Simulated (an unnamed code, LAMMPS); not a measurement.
# Glassy 83P2O5-17Al2O3 (mol %) (80 atoms): cost and accuracy of settings, part 3 of 3

One fixed geometry of glassy 83P2O5-17Al2O3 (mol %) (80 atoms) is solved on a ladder of settings. A setting counts as converged where the r.m.s. difference of forces stays under 1 % of the r.m.s. force.

unnamed code; Kohn-Sham DFT, PBE, PAW (set soft_2), plane waves.

The cell: 20 P, 4 Al and 56 O. The quench rate of 6 K/ps far exceeds what a furnace or splat quench reaches. The starting topology of bonds comes from the classical model. Only the Γ point is sampled in the main run, in a cell whose shortest periodic width is 10 Å.

So far. Step 6 (Support functions high): Forces differ from the reference by 0.82 meV/Å r.m.s., 0.058 % of their size, well within a tolerance of 1 %; the energy by -5.7 meV/atom. It took 5.9 min and 19 cycles; the reference's time can't be set against it, since the two runs asked for unlike analyses. Step 7 (Functional revPBE): Forces differ from the reference by 48 meV/Å r.m.s., 3.4 % of their size; the pressure by +2.5 GPa and the gap by +0.015 eV.

**11. Distances and neighbours**

These statistics describe the geometry on which the runs were made.

Density 2.59 g/cm³, 13.02 Å³ an atom.

g(r), total and by pair (bins of 0.2 Å):

```
r (Å)  total   O-O   O-P  O-Al   P-P  P-Al  Al-Al
 1.40   0.90  0.00  2.56  0.00  0.00  0.00   0.00
 1.60   3.45  0.00  9.72  0.66  0.00  0.00   0.00
 1.80   0.74  0.00  0.73  6.91  0.00  0.00   0.00
 2.00   0.16  0.00  0.00  2.35  0.00  0.00   0.00
 2.20   0.31  0.57  0.00  0.39  0.00  0.00   0.00
 2.40   1.59  3.25  0.00  0.00  0.00  0.00   0.00
 2.60   1.07  2.19  0.00  0.00  0.00  0.00   0.00
 2.80   0.45  0.89  0.05  0.00  0.00  0.00   0.00
 3.00   0.50  0.59  0.28  0.00  1.57  0.55   0.00
 3.20   0.93  0.67  0.46  0.00  4.55  6.04   0.00
 3.40   0.84  0.98  0.83  0.16  0.19  1.84   0.00
 3.60   0.95  0.61  1.60  1.11  0.00  0.82   0.00
 3.80   1.18  0.60  2.09  1.91  0.28  0.00   0.00
 4.00   1.28  0.79  1.92  2.42  0.78  0.00   0.00
 4.20   1.09  0.97  1.07  2.10  1.52  0.00   0.00
 4.40   1.04  1.11  0.89  1.06  1.28  1.07   0.00
 4.60   1.03  1.35  0.66  0.61  0.88  1.45   0.00
 4.80   1.26  1.50  1.00  0.73  1.17  1.81   4.54
 5.00   1.00  1.13  0.88  0.30  1.41  1.05   2.05
```

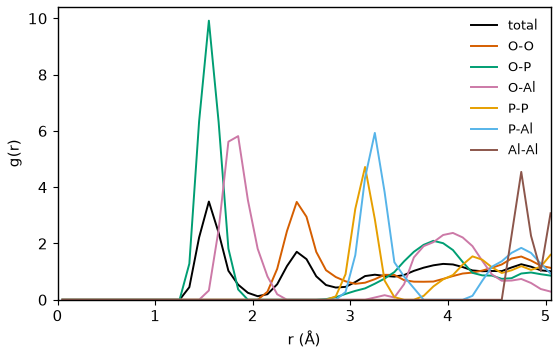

Pair distribution functions, lightly smoothed.

Bonds by pair of elements; cutoffs follow the first minimum of g(r), held within bounds set by covalent radii, and pairs that aren't listed don't count as bonded:

```
pair A-B  cutoff (Å)  bonds  mean length (Å)  spread (Å)  shortest (Å)  B about A  A about B
     O-P        2.11     86             1.57       0.074          1.44       1.54        4.3
    O-Al        2.49     19             1.85       0.129          1.70      0.339       4.75
```

How many atoms have how many bonded neighbours:

```
element  mean  1   2   4  5
     Al  4.75  0   0   1  3
      O  1.88  7  49   0  0
      P   4.3  0   0  14  6
```

Oxygen atoms by the number of network formers (Si, P, Ge, B, Al, As, Ga) bound to them:

```
network formers bound to O  O atoms  per cent
                         0        0         0
                         1        7      12.5
                         2       49      87.5
```

Network units: each former by its oxygen neighbours and how many of them bridge to another former:

```
former  O neighbours  bridging O  atoms
     P             4           3      6
     P             4           4      8
     P             5           4      1
     P             5           5      5
    Al             4           4      1
    Al             5           5      3
```

Rings of the network by King's shortest-path rule, up to 12 atoms, one path for each pair of neighbours; H, halogens, alkali and alkaline-earth atoms are left out, and the last column divides by all other atoms, bonded or not:

```
ring size (atoms)  rings  per network atom
                8      5             0.062
               10     13             0.162
               12     15             0.188
```

For some of the pairs, g(r) has its first main peak near 2.5 Å (O-O), 1.6 Å (O-P), 1.8 Å (O-Al), 3.1 Å (P-P) and 3.2 Å (P-Al). By these cutoffs 75 % of Al atoms have 5, 88 % of O atoms have 2 and 70 % of P atoms have 4 bonded neighbours. 88 % of the oxygens bridge two formers (P and Al) and 12 % are non-bridging. The commonest P unit has 4 oxygens, 4 of them shared with other formers (8 of 20 atoms). Rings of 12 atoms are the most common (45 % of those counted); sizes run from 8 to 12, where the search stops.

The surroundings of O38, which has 1 bonded neighbour where the commonest count for O is 2, nearest first, numbered as they follow in the input and with coordinates relative to it.

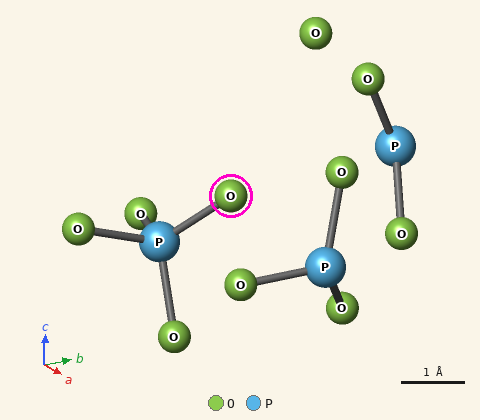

The atoms of the table, within 3.4 Å (arrows a, b, c point along x, y, z); some may hide others; the central atom is ringed.

```
atom      x      y      z  distance (Å)  bonds  Löwdin charge (e)     Fx     Fy  Fz (eV/Å)
 O38   0.00   0.00   0.00          0.00      1              -0.89   0.99   0.51       0.95
 P16  -0.79  -0.83  -0.92          1.47      4               2.22  -0.16   0.50       0.53
 O53  -2.24  -0.31  -0.99          2.47      2              -0.82   0.15  -0.47      -0.06
 O59  -0.17  -0.87  -2.34          2.50      2              -0.84   0.32   0.31      -1.03
 O68  -0.89  -2.32  -0.50          2.53      2              -0.79  -1.33  -2.00       0.27
 O56   2.44   0.68  -1.23          2.81      2              -0.68  -1.85   0.84      -1.51
 O39   0.89   2.71  -0.78          2.96      2              -0.74   0.48   0.07       0.41
 O45  -0.01   2.53   1.61          2.99      2              -0.77   0.02   0.25      -0.54
  P7   3.20  -0.15  -0.15          3.21      4               2.32   2.34   1.25      -0.35
 O37   2.93   0.27   1.33          3.22      2              -0.72  -0.03   0.52       0.90
 P10  -0.21   3.21   0.28          3.23      4               2.28  -0.51  -1.71      -2.29
 O40   2.88  -1.54  -0.34          3.28      2              -0.77  -1.60  -0.95      -0.64
 O43   1.21   0.74   3.07          3.38      2              -0.76   0.50   0.57      -0.27
```

The column of bonds counts only the pairs O-P within 2.11 Å, O-Al within 2.49 Å; other neighbours, such as metal atoms beside each other in a compound, aren't counted, and periodic images can show an atom twice.

**12. Summary of results**

| Quantity | Value |
| --- | --- |
| free energy per atom | -613.1951 eV/atom |
| pressure | 1.449 GPa |
| r.m.s. force component | 1.434 eV/Å |
| gap (highest filled to lowest empty level) | 1.354 eV |
| wall time of the 5 DFT runs | 7.1 min |

What this shows: Tightening the reference moves its forces by 0.077 % with a cutoff of 500 eV and 0.74 % with the k-mesh 2×2×2, within the tolerance. Of the other numerical variants, support functions high (0.058 %) stays within 1 % of the reference. The change to functional revPBE moves the forces by 48 meV/Å r.m.s. (3.4 %). At 80 atoms the run with support functions high takes roughly 49 times the time of plane waves (whose run also made extra analyses, so the like-for-like ratio is larger), in 19 SCF cycles against 10. In energy the support functions at preset levels lie below plane waves at 420 eV. Their grid holds more waves than that cutoff, so part of the difference is likely the reference's own basis error.

The highest filled and lowest empty levels differ by 1.35 eV (at Γ alone); a semilocal functional tends to put such gaps too low. In a disordered cell it changes from sample to sample, and tail or defect levels can set it. Counting bonds as in the table, 75 % of Al atoms have 5, 88 % of O atoms have 2 and 70 % of P atoms have 4 bonded neighbours. 88 % of the oxygens bridge two formers (P and Al) and 12 % are non-bridging.

**Limits.** The force components of 1.4 eV/Å r.m.s. reflect the temperature of the frame as well as the gap between the generating potential and DFT. The stress is far from hydrostatic: its diagonal is 2.3, 2.6, -0.6 GPa, compression counted positive. The pressure of a single frame lacks the kinetic term.

Wall times in the study that this comes from, which may hold more runs than are used here (AlP5O14, 80 atoms), on shared hosts:

| program | run | level | k-mesh | cutoff | hardware | wall time |
| --- | --- | --- | --- | --- | --- | --- |
| unnamed code | SCF and DOS | PBE | 1×1×1 | 420 eV | 8 threads of Arm Neoverse V2 | 7.3 s |
| unnamed code | SCF and DOS | PBE | 2×2×2 | 420 eV | 8 threads of Arm Neoverse V2 | 51 s |
| unnamed code | SCF and DOS | PBE | 1×1×1 | 500 eV | 8 threads of Arm Neoverse V2 | 8.1 s |
| unnamed code | SCF and DOS | PBE, high-accuracy support functions | 1×1×1 | 631 eV | 8 threads of Arm Neoverse V2 | 5.9 min |
| unnamed code | SCF and DOS | revPBE | 1×1×1 | 420 eV | 8 threads of Arm Neoverse V2 | 6.6 s |

[Logs are printed without paths, hosts, clocks, repeated set-up lines and the standing remarks that a program may print on its own settings, such as how far it seeks lower states.]

[Hosts, paths, dates, database ids (printed as entryN), source tags and the programs' standing remarks are cut or masked in the printed files.]
